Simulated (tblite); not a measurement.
```xyz
9
charge 0, multiplicity 1
F    -0.7189   -1.5773   -0.6671
C    -1.0394   -0.4887    0.0636
F    -1.3311   -0.9269    1.2971
F    -2.1732   -0.0001   -0.4593
Ge    0.4447    0.8875    0.0610
S     2.3636   -0.1621    0.2132
H     0.2620    1.6662   -1.2203
H     0.2278    1.7772    1.2511
H     1.9780   -1.1698   -0.5644
```

Describe the molecule in this file.

It has 9 atoms: 1 carbon, 3 hydrogen, 3 fluorine, 1 germanium and 1 sulfur (CH3F3GeS). As SMILES it reads `F[C](F)(F)[GeH2][SH]`. Among its groups: C–F bond. The point group is C1. Coordination: 1 C tetrahedral; 1 Ge tetrahedral; 1 S bent.

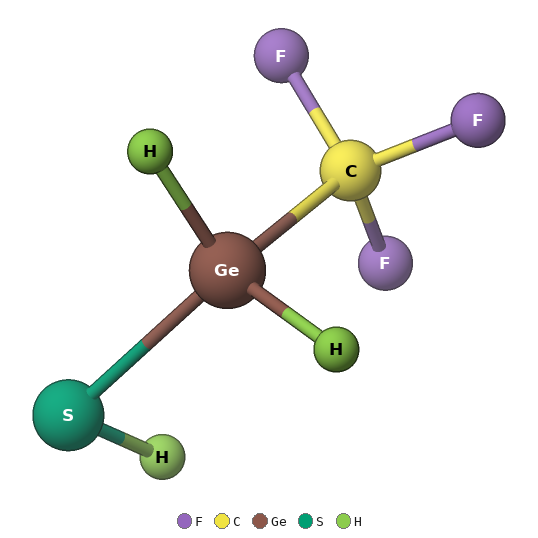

Simulated data, not a measurement (program: tblite).

Time and hardware: the GFN2-xTB harmonic vibrations run behind this (9 atoms in its input) took 0.21 s of wall time on one thread of Arm Neoverse V1, with a peak memory of 0.18 GiB. The host was shared with other jobs, which can slow a run.
